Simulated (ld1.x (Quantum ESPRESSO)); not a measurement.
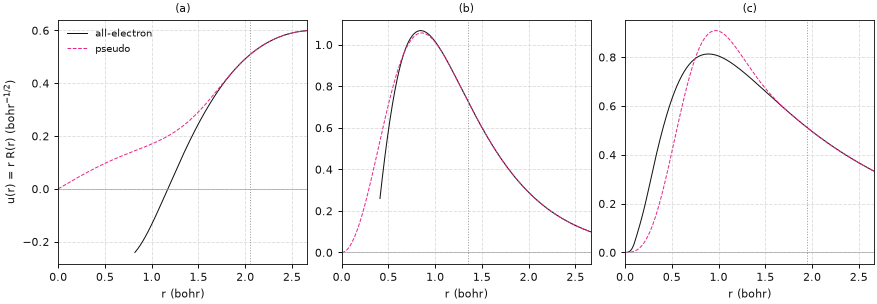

All-electron valence functions (solid) with their pseudo partners (dashed). Dotted lines mark the matching radii. The all-electron curves start outside the innermost oscillations, which aren't drawn.

ld1.x (Quantum ESPRESSO) 7.5, PBEsol, scalar-relativistic. The levels are (a) -4.72 eV, (b) -43.95 eV, (c) -5.18 eV.

### Identify the atom and the shell in each panel.

Vanadium (V), core [Ne] 3s2, valence 3p6 3d3 4s2 4p0 (neutral): (a) 4s, (b) 3p, (c) 3d.

### Are the pseudo-waves norm-conserving?

Yes. The TM scheme keeps the all-electron norm inside the radius.

The potential isn't sound: its ghost test gives ghost state below the valence levels: s at -114.3 eV.

Cost: the run behind this took 2.9 s on one thread (processor not recorded).
